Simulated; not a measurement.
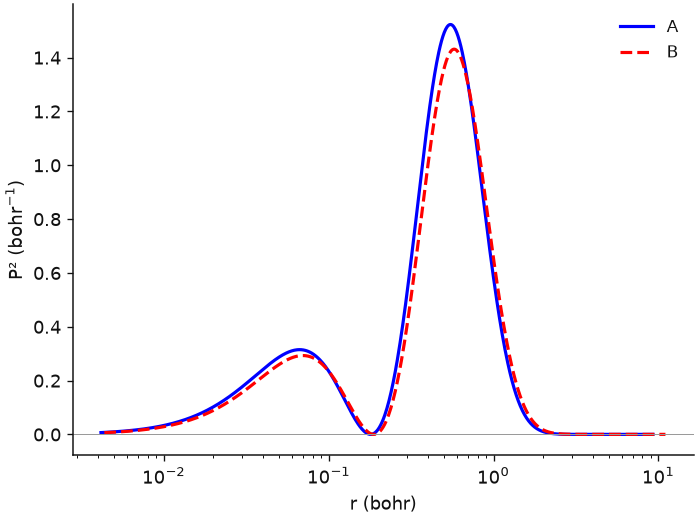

Two nuclei with the same 11 electrons, [Ne] 3s1, were computed: Mg⁺; Z = 11.5 with 11 electrons. All numbers are computed, not measured: Dirac Kohn-Sham, LDA (Slater exchange, Perdew-Wang correlation), spin-unpolarised, spherical densities, finite nucleus (the in-house radial solver).

The plot shows P² of the 2s orbital in both runs (large components where relativistic).

Question: Assign A and B.

Answer: A is Mg⁺ (⟨r⟩ = 0.700 bohr, eigenvalue −88.4 eV); B is Z = 11.5 with 11 electrons (⟨r⟩ = 0.742 bohr, eigenvalue −71.4 eV). The larger nuclear charge pulls the orbital in.

Run times: of two timed runs behind this, the shorter took 0.05 s of wall time and the longer 0.06 s, on one thread (processor not recorded).
